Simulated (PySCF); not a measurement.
# C₄H₁₁NOSi: a tour of settings, part 2 of 2

PySCF 2.14.0. Atoms count from 0. Earlier steps stand in the parts before.

### Step 5. J couplings: KT3/ANO-RCC-VDZP

Job settings and geometry (Å):

```
{"job": {"kind": "j", "xc": "KT3", "basis": "ANO-RCC-VDZP", "scf": {"guess": "atom"}}, "charge": 0, "multiplicity": 1}
C      3.018739     0.394526     0.148072
O      1.810232    -0.295544     0.156179
Si     0.540922    -0.068304    -0.827521
C     -0.830482     1.158428    -0.343618
C     -1.919200     0.251573     0.232882
C     -1.855988    -1.081321    -0.506690
N     -0.455541    -1.432031    -0.572068
H      2.885717     1.418523     0.506219
H      3.711431    -0.129533     0.807508
H      3.439745     0.431567    -0.859576
H      1.005178     0.189839    -2.201553
H     -0.551593     1.926653     0.374688
H     -1.212937     1.669175    -1.226709
H     -2.912984     0.695482     0.153844
H     -1.706902     0.064490     1.285919
H     -2.413736    -1.857178     0.026347
H     -2.293428    -0.973759    -1.510359
H     -0.267933    -2.356266    -0.919982
```

Method: KT3/ANO-RCC-VDZP indirect spin-spin coupling, non-relativistic, gas phase.

What it wrote:

```text
final grid: 138056 points
cycle   1  E = -584.4896399855  dE =  2.012e+00  |g| = 1.752e+00  |ddm| = 5.973e+00
cycle   2  E = -580.7017804487  dE =  3.788e+00  |g| = 3.736e+00  |ddm| = 1.125e+01
cycle   3  E = -585.1033382890  dE = -4.402e+00  |g| = 7.058e-01  |ddm| = 1.069e+01
cycle   4  E = -585.2222693272  dE = -1.189e-01  |g| = 2.744e-01  |ddm| = 1.175e+00
cycle   5  E = -585.2393335100  dE = -1.706e-02  |g| = 9.989e-02  |ddm| = 4.554e-01
cycle   6  E = -585.2415504373  dE = -2.217e-03  |g| = 3.126e-02  |ddm| = 1.349e-01
cycle   7  E = -585.2417766992  dE = -2.263e-04  |g| = 7.092e-03  |ddm| = 3.693e-02
cycle   8  E = -585.2417861211  dE = -9.422e-06  |g| = 3.327e-03  |ddm| = 8.873e-03
cycle   9  E = -585.2417883885  dE = -2.267e-06  |g| = 8.059e-04  |ddm| = 4.176e-03
cycle  10  E = -585.2417885531  dE = -1.646e-07  |g| = 1.352e-04  |ddm| = 1.126e-03
cycle  11  E = -585.2417885583  dE = -5.144e-09  |g| = 4.304e-05  |ddm| = 2.419e-04
cycle  12  E = -585.2417885586  dE = -3.618e-10  |g| = 2.608e-05  |ddm| = 7.503e-05
converged SCF energy = -585.2417885586

Indirect spin-spin couplings (Hz)
  i      j    bonds     total        FC       PSO       DSO        SD
  0 C    1 O    1     -1.849    -1.031    -0.685    -0.134         -
  0 C    2 Si   2      0.610     0.384     0.198     0.043    -0.015
  0 C    3 C    3     -0.296    -0.281     0.020    -0.035         -
  0 C    5 C    4      0.228     0.269     0.038    -0.078         -
  0 C    6 N    3     -1.800    -1.850     0.027     0.036    -0.013
  0 C    7 H    1    118.182   117.099     0.303     0.780         -
  0 C    8 H    1    123.697   122.678     0.277     0.742         -
  0 C    9 H    1    114.892   113.803     0.302     0.787         -
  0 C   10 H    3      1.453     1.467     0.020    -0.035         -
  0 C   11 H    4      0.172     0.187    -0.009    -0.006         -
  0 C   12 H    4     -0.192    -0.088     0.120    -0.225         -
  0 C   17 H    4     -0.202    -0.061     0.167    -0.308         -
  1 O    2 Si   1    -23.368   -17.685    -5.853     0.076     0.095
  1 O    3 C    2     -2.334    -2.339    -0.013     0.018         -
  1 O    4 C    3     -0.281    -0.296    -0.003     0.018         -
  1 O    5 C    3     -1.502    -1.570     0.030     0.038         -
  1 O    6 N    2      9.245     9.319    -0.080     0.005     0.002
  1 O    7 H    2     -3.194    -2.382    -0.902     0.090         -
  1 O    8 H    2    -12.247   -11.428    -0.877     0.058         -
  1 O    9 H    2     -2.119    -1.311    -0.903     0.095         -
  1 O   10 H    2    -10.880   -11.265     0.234     0.152         -
  1 O   11 H    3      0.402     0.374     0.038    -0.010         -
  1 O   12 H    3     -1.744    -1.966    -0.002     0.224         -
  1 O   13 H    4     -0.224    -0.301    -0.100     0.177         -
  1 O   15 H    4      0.248     0.206    -0.092     0.134         -
  1 O   16 H    4     -1.390    -1.498    -0.096     0.205         -
  1 O   17 H    3      1.260     1.263    -0.071     0.067         -
  2 Si   3 C    1    -71.623   -72.260     1.618    -0.138    -0.843
  2 Si   4 C    2      2.192     1.980     0.193    -0.029     0.049
  2 Si   5 C    2     -8.909    -9.118     0.195    -0.011     0.025
  2 Si   6 N    1     31.096    33.496    -2.616     0.062     0.154
  2 Si   7 H    3     -0.120    -0.202     0.023     0.076    -0.017
  2 Si   8 H    3    -16.946   -16.900    -0.315     0.363    -0.094
  2 Si   9 H    3     -3.171    -3.223     0.034     0.004     0.013
  2 Si  10 H    1   -339.861  -339.626     0.649    -0.506    -0.377
  2 Si  11 H    2      9.000     9.056     0.155     0.031    -0.242
  2 Si  12 H    2      5.435     5.343     0.196    -0.017    -0.087
  2 Si  13 H    3    -14.528   -14.695    -0.127     0.265     0.028
  2 Si  14 H    3      0.096    -0.196     0.216     0.014     0.063
  2 Si  15 H    3    -15.700   -15.885    -0.119     0.318    -0.014
  2 Si  16 H    3      0.664     0.494     0.099     0.041     0.030
  2 Si  17 H    2     -3.348    -4.364     0.842     0.303    -0.129
  3 C    4 C    1     55.376    55.463    -0.328     0.241         -
  3 C    5 C    2     -0.340    -0.238    -0.146     0.044         -
  3 C    6 N    2     -6.201    -6.261     0.069    -0.013     0.004
  3 C    7 H    4      0.187     0.178    -0.074     0.083         -
  3 C   10 H    2     20.051    20.343    -0.168    -0.124         -
  3 C   11 H    1    104.623   102.414     1.278     0.931         -
  3 C   12 H    1     95.408    93.132     1.323     0.953         -
  3 C   13 H    2     -3.263    -3.333     0.189    -0.119         -
  3 C   14 H    2     -3.416    -3.540     0.148    -0.024         -
  3 C   15 H    3     10.683    10.811     0.292    -0.420         -
  3 C   16 H    3      2.699     2.607     0.070     0.022         -
  3 C   17 H    3      5.741     5.975     0.339    -0.572         -
  4 C    5 C    1     63.253    63.532    -0.526     0.247         -
  4 C    6 N    2     -3.061    -3.165     0.101    -0.023     0.026
  4 C   10 H    3      1.275     1.490     0.131    -0.346         -
  4 C   11 H    2     -3.386    -3.470     0.148    -0.063         -
  4 C   12 H    2     -4.811    -4.881     0.112    -0.042         -
  4 C   13 H    1    107.222   105.483     0.837     0.902         -
  4 C   14 H    1    100.688    98.972     0.749     0.967         -
  4 C   15 H    2     -2.508    -2.481     0.072    -0.099         -
  4 C   16 H    2     -3.154    -3.151     0.051    -0.054         -
  4 C   17 H    3     11.875    12.028     0.428    -0.582         -
  5 C    6 N    1    -20.733   -20.177     0.086    -0.114    -0.528
  5 C    9 H    5     -0.172    -0.048     0.142    -0.266         -
  5 C   10 H    3      0.683     0.868     0.069    -0.254         -
  5 C   11 H    3     12.375    12.493     0.278    -0.397         -
  5 C   12 H    3      0.279     0.279     0.037    -0.036         -
  5 C   13 H    2      0.516     0.504     0.083    -0.072         -
  5 C   14 H    2     -6.565    -6.568     0.009    -0.006         -
  5 C   15 H    1    115.893   114.479     0.445     0.970         -
  5 C   16 H    1    109.574   108.119     0.434     1.021         -
  5 C   17 H    2      2.469     2.409     0.418    -0.358         -
  6 N    7 H    4      0.175     0.091    -0.047     0.130     0.000
  6 N    8 H    4      0.163     0.119    -0.045     0.093    -0.005
  6 N    9 H    4      0.303     0.243    -0.045     0.105     0.000
  6 N   10 H    2     -4.267    -4.484     0.107     0.123    -0.012
  6 N   11 H    3     -0.659    -0.742    -0.072     0.141     0.014
  6 N   12 H    3     -0.636    -0.677    -0.087     0.095     0.033
  6 N   13 H    3     -6.721    -6.771    -0.115     0.170    -0.006
  6 N   14 H    3     -0.593    -0.548    -0.011    -0.042     0.008
  6 N   15 H    2     -1.657    -1.497    -0.178     0.024    -0.006
  6 N   16 H    2      0.125     0.214    -0.170     0.030     0.051
  6 N   17 H    1    -64.636   -60.983    -2.843    -0.464    -0.346
  7 H    8 H    2    -18.588   -18.158     2.165    -2.595         -
  7 H    9 H    2    -17.805   -17.480     2.090    -2.416         -
  7 H   11 H    5      0.338     0.032    -0.769     1.075         -
  7 H   13 H    6     -0.193     0.028     0.460    -0.681         -
  7 H   15 H    6     -0.325    -0.008     0.610    -0.927         -
  7 H   16 H    6     -0.432    -0.056     0.571    -0.947         -
  7 H   17 H    5     -0.475     0.063     0.903    -1.440         -
  8 H    9 H    2    -19.295   -18.875     2.160    -2.580         -
  8 H   10 H    4     -0.949    -0.506     0.940    -1.382         -
  8 H   11 H    5     -0.198     0.008     0.475    -0.681         -
  8 H   12 H    5     -0.352     0.076     0.795    -1.223         -
  8 H   13 H    6     -0.306    -0.009     0.676    -0.973         -
  8 H   14 H    6     -0.156    -0.002     0.287    -0.441         -
  8 H   16 H    6     -0.407    -0.046     0.685    -1.046         -
  8 H   17 H    5     -0.208     0.041     0.507    -0.756         -
  9 H   10 H    4      0.492    -0.092    -0.739     1.323         -
  9 H   11 H    5     -0.221    -0.014     0.334    -0.541         -
  9 H   12 H    5     -0.284     0.012     0.314    -0.610         -
  9 H   13 H    6     -0.342     0.006     0.654    -1.002         -
  9 H   14 H    6     -0.330     0.010     0.560    -0.900         -
  9 H   15 H    6     -0.304     0.058     0.661    -1.023         -
  9 H   16 H    6     -0.358     0.001     0.451    -0.810         -
  9 H   17 H    5     -0.303     0.012     0.417    -0.732         -
 10 H   11 H    3     -1.552    -0.796     0.621    -1.377         -
 10 H   12 H    3      0.756     0.537    -0.299     0.519         -
 10 H   14 H    4     -1.099    -0.080     0.850    -1.868         -
 10 H   15 H    4     -0.466     0.239     0.981    -1.686         -
 10 H   16 H    4     -0.274    -0.176    -0.062    -0.037         -
 10 H   17 H    3     -1.031    -0.524     0.382    -0.889         -
 11 H   12 H    2    -25.344   -25.488     2.077    -1.933         -
 11 H   13 H    3      0.776     0.914     0.809    -0.947         -
 11 H   14 H    3      8.955     8.583    -0.039     0.411         -
 11 H   15 H    4      0.748     1.167     1.300    -1.719         -
 11 H   16 H    4     -1.258    -0.832     1.291    -1.718         -
 11 H   17 H    4     -1.242    -0.443     1.503    -2.302         -
 12 H   13 H    3      9.834     9.545     0.047     0.242         -
 12 H   14 H    3     14.749    15.362     1.898    -2.512         -
 12 H   15 H    4     -1.330    -0.909     1.275    -1.696         -
 12 H   16 H    4      0.401     0.069    -0.445     0.777         -
 12 H   17 H    4     -0.400     0.234     1.301    -1.935         -
 13 H   14 H    2    -21.265   -21.056     1.922    -2.131         -
 13 H   15 H    3      0.863     0.953     0.629    -0.719         -
 13 H   16 H    3      4.108     3.905     0.151     0.053         -
 13 H   17 H    4      1.316     1.837     1.683    -2.204         -
 14 H   15 H    3      6.728     6.501     0.050     0.176         -
 14 H   16 H    3     13.280    13.979     1.936    -2.635         -
 14 H   17 H    4     -1.212    -0.792     1.391    -1.812         -
 15 H   16 H    2    -15.766   -15.534     1.784    -2.015         -
 15 H   17 H    3      2.946     2.787     0.585    -0.426         -
 16 H   17 H    3     -0.041     0.013     0.923    -0.977         -
```

Run time: 78 s. Hardware: 1 thread of AMD EPYC 7R13, shared host; peak memory 0.62 GiB.

The basis is not made for couplings: without tight functions at the nuclei these values are rough.

A choice of the couplings up to four bonds, sorted by the number of bonds, with means over like pairs; isotopes 13C, 1H, 15N, 17O, 29Si:

| pair | bonds | J (Hz) | Fermi contact (Hz) | dihedral (°) |
| --- | --- | --- | --- | --- |
| Si2–H10 | 1 | -339.9 | -339.6 | – |
| C0–H7 | 1 | 118.9 | 117.9 | – |
| C5–H15 | 1 | 115.9 | 114.5 | – |
| C5–H16 | 1 | 109.6 | 108.1 | – |
| C4–H13 | 1 | 107.2 | 105.5 | – |
| C3–H11 | 1 | 104.6 | 102.4 | – |
| C4–H14 | 1 | 100.7 | 99.0 | – |
| C3–H12 | 1 | 95.4 | 93.1 | – |
| Si2–C3 | 1 | -71.6 | -72.3 | – |
| H11–H12 | 2 | -25.3 | -25.5 | – |
| H13–H14 | 2 | -21.3 | -21.1 | – |
| C3–H10 | 2 | 20.1 | 20.3 | – |
| H7–H8 | 2 | -18.6 | -18.2 | – |
| H15–H16 | 2 | -15.8 | -15.5 | – |
| O1–H10 | 2 | -10.9 | -11.3 | – |
| O1–N6 | 2 | 9.2 | 9.3 | – |
| Si2–H11 | 2 | 9.0 | 9.1 | – |
| Si2–C5 | 2 | -8.9 | -9.1 | – |
| Si2–H15 | 3 | -15.7 | -15.9 | -158 |
| H12–H14 | 3 | 14.7 | 15.4 | -157 |
| Si2–H13 | 3 | -14.5 | -14.7 | -155 |
| H14–H16 | 3 | 13.3 | 14.0 | 167 |
| C5–H11 | 3 | 12.4 | 12.5 | -157 |
| C4–H17 | 3 | 11.9 | 12.0 | 172 |
| C3–H15 | 3 | 10.7 | 10.8 | 165 |
| H12–H13 | 3 | 9.8 | 9.5 | -37 |
| H11–H14 | 3 | 9.0 | 8.6 | -40 |
| O1–H16 | 4 | -1.4 | -1.5 | – |
| H12–H15 | 4 | -1.3 | -0.9 | – |
| H13–H17 | 4 | 1.3 | 1.8 | – |
| H11–H16 | 4 | -1.3 | -0.8 | – |
| H11–H17 | 4 | -1.2 | -0.4 | – |
| H14–H17 | 4 | -1.2 | -0.8 | – |
| H10–H14 | 4 | -1.1 | -0.1 | – |

The spin-dipole term was solved for some atoms only; pairs without it lack that part.

The response was solved for the nuclei of C, H, N, Si alone, so couplings that need other nuclei can be missing.

Quadrupole couplings from the field gradients of the same density:

| atom | isotope | eQq/h (MHz) | η |
| --- | --- | --- | --- |
| O1 | 17O | -9.807 | 0.40 |
| N6 | 14N | -4.504 | 0.45 |

Shifts (PBE0/pcSseg-1, unscaled) and these couplings together give the proton spectrum at 400 MHz below.

¹H NMR δ 5.11 (t, J = 1.3 Hz, 1H), 3.80 (s, 3H), 3.21 (m, 1H), 2.84 (m, 1H), 1.86 (m, 1H), 1.71 (m, 1H), 1.01 (br s, 1H), 0.80 (m, 1H), 0.20 (m, 1H).

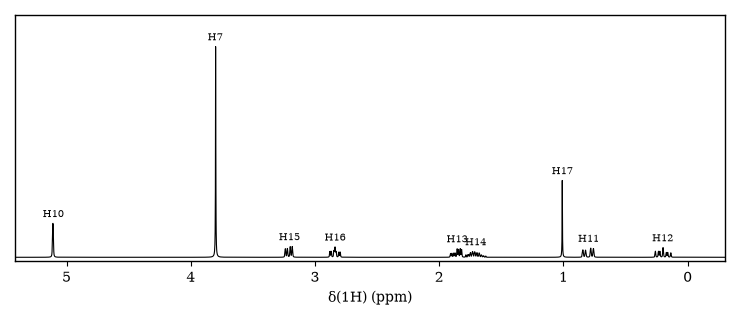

Simulated proton spectrum at 400 MHz, by exact diagonalisation of each spin system; lines 1.2 Hz wide, exchangeable protons uncoupled.

### Step 6. NMR shieldings: mPW1PW91/pcSseg-1

Same as in step 5 but for these lines:

```diff
@@ -1,4 +1,4 @@
-{"job": {"kind": "j", "xc": "KT3", "basis": "ANO-RCC-VDZP", "scf": {"guess": "atom"}}, "charge": 0, "multiplicity": 1}
+{"job": {"kind": "nmr", "xc": "mPW1PW91", "basis": "pcSseg-1", "pop": true, "gauge": [2, 0, 0], "scf": {"max_cycle": 68}}, "charge": 0, "multiplicity": 1}
 C      3.018739     0.394526     0.148072
-O      1.810232    -0.295544     0.156179
+O      0.601725    -0.985614     0.164286
 Si     0.540922    -0.068304    -0.827521
```

With the program's defaults for keys left out, this is: common gauge origin mPW1PW91/pcSseg-1 NMR shielding, non-relativistic, gas phase.

What it wrote:

```text
final grid: 138056 points
cycle   1  E = -577.9478243357  dE =  1.640e+00  |g| = 9.079e-01  |ddm| = 3.784e+00
cycle   2  E = -577.5965425423  dE =  3.513e-01  |g| = 1.481e+00  |ddm| = 3.130e+00
cycle   3  E = -578.1256338797  dE = -5.291e-01  |g| = 1.909e-01  |ddm| = 2.508e+00
cycle   4  E = -578.1332551996  dE = -7.621e-03  |g| = 9.498e-02  |ddm| = 3.271e-01
cycle   5  E = -578.1354407062  dE = -2.186e-03  |g| = 2.132e-02  |ddm| = 1.206e-01
cycle   6  E = -578.1355277886  dE = -8.708e-05  |g| = 7.804e-03  |ddm| = 2.759e-02
cycle   7  E = -578.1355447839  dE = -1.700e-05  |g| = 1.226e-03  |ddm| = 1.065e-02
cycle   8  E = -578.1355451134  dE = -3.295e-07  |g| = 5.422e-04  |ddm| = 2.252e-03
cycle   9  E = -578.1355451810  dE = -6.756e-08  |g| = 1.335e-04  |ddm| = 7.564e-04
cycle  10  E = -578.1355451858  dE = -4.769e-09  |g| = 3.464e-05  |ddm| = 2.035e-04
cycle  11  E = -578.1355451861  dE = -2.894e-10  |g| = 1.258e-05  |ddm| = 5.470e-05
converged SCF energy = -578.1355451861

GIAO shielding tensors (ppm)
atom      isotropic    diamagn.    paramagn.     s11        s22        s33       span
  0 C      192.667     397.384    -204.718    180.677    184.509    212.815     32.138
  1 O      317.164     660.011    -342.846    186.482    367.472    397.540    211.058
  2 Si     468.412    1112.578    -644.166    356.928    450.925    597.383    240.454
  3 C      180.736     393.532    -212.796    150.448    176.417    215.342     64.894
  4 C      157.678     287.166    -129.488    138.234    141.056    193.744     55.510
  5 C      115.263     234.813    -119.550     77.297     88.654    179.839    102.542
  6 N      144.117     425.854    -281.737     50.767    116.565    265.018    214.250
  7 H       50.166      92.874     -42.709     30.530     53.715     66.253     35.723
  8 H       43.582      65.976     -22.394     35.925     44.387     50.434     14.509
  9 H       50.660      92.131     -41.472     29.191     54.165     68.624     39.433
 10 H       30.224      92.222     -61.999    -20.733     25.281     86.123    106.855
 11 H       41.400      98.900     -57.500     10.105     38.885     75.208     65.103
 12 H       12.739     -41.705      54.444    -18.647     -9.104     65.968     84.615
 13 H      -11.551    -213.534     201.984    -44.563    -39.392     49.303     93.866
 14 H       33.406      69.356     -35.950      1.557     24.484     74.177     72.620
 15 H       -5.276    -160.140     154.863    -38.639    -29.295     52.105     90.743
 16 H       -4.842    -130.667     125.825    -38.152    -32.972     56.599     94.751
 17 H       15.434     -19.345      34.779    -23.798     -3.621     73.722     97.520
```

It took 16 s on 1 thread of AMD EPYC 7R13, shared host; peak memory 0.83 GiB.

A normal end doesn't make this result sound: one atom of the first bond was moved so that the bond is 2.0 times as long; a common gauge origin replaces GIAOs, so the shieldings depend on where the origin lies. Its HOMO lies at -4.48 eV, against -6.60 eV in step 2 (PBE0/pcSseg-1), a different level, so the two don't compare directly.

### Step 7. Results

The summary covers parts 1 to 2.

| quantity | value |
| --- | --- |
| ¹³C shifts against TMS (PBE0/pcSseg-1) | 51.3, 46.8, 27.9, 12.8 ppm |
| ¹H shifts against TMS (PBE0/pcSseg-1, means over atoms taken as alike) | 5.11, 3.80, 3.21, 2.84, 1.86, 1.71, 1.01, 0.80, 0.20 ppm |
| ¹⁷O shifts against H2O (PBE0/pcSseg-1) | 24.8 ppm |
| ²⁹Si shifts against TMS (PBE0/pcSseg-1) | -9.5 ppm |
| ¹⁵N shifts against NH3 (PBE0/pcSseg-1) | 48.2 ppm |
| lowest singlet (PBE0/def2-SVPD) | 6.09 eV (203 nm), f = 0.006 |
| brightest single state of those computed | state 2, 6.55 eV, f = 0.028 |
| lowest triplet | 5.85 eV |
| largest coupling of the table (KT3/ANO-RCC-VDZP) | ¹J(Si,H) Si2–H10, -339.9 Hz |
| property runs in this session | 5, of which 1 failed and 1 gave unsound results |

**Reading.** Single values in the summary come from the first sound run of each kind (PBE0/pcSseg-1; PBE0/def2-SVPD; KT3/ANO-RCC-VDZP), which need not be the best level. At PBE0/pcSseg-1: The widest tensor belongs to O1: span 87 ppm, with a paramagnetic part of -88 ppm. The lowest singlet, at 6.09 eV, is HOMO→LUMO 0.67, HOMO→LUMO+1 0.29 and is weak; of the 6 states computed, the strongest absorption comes from states 5 to 6 together at 7.29 eV (the last computed, so partners may be missing). The lowest triplet lies 0.24 eV below the lowest singlet (triplets in Tamm-Dancoff, singlets in full TDDFT). In the run at KT3/ANO-RCC-VDZP, the largest coupling of the table is Si2–H10, -339.9 Hz, of which the Fermi-contact term gives -339.6 Hz. Couplings across rotatable bonds belong to this one conformer; where others are populated, the observed values are averages. Couplings from bases without tight functions are rough.
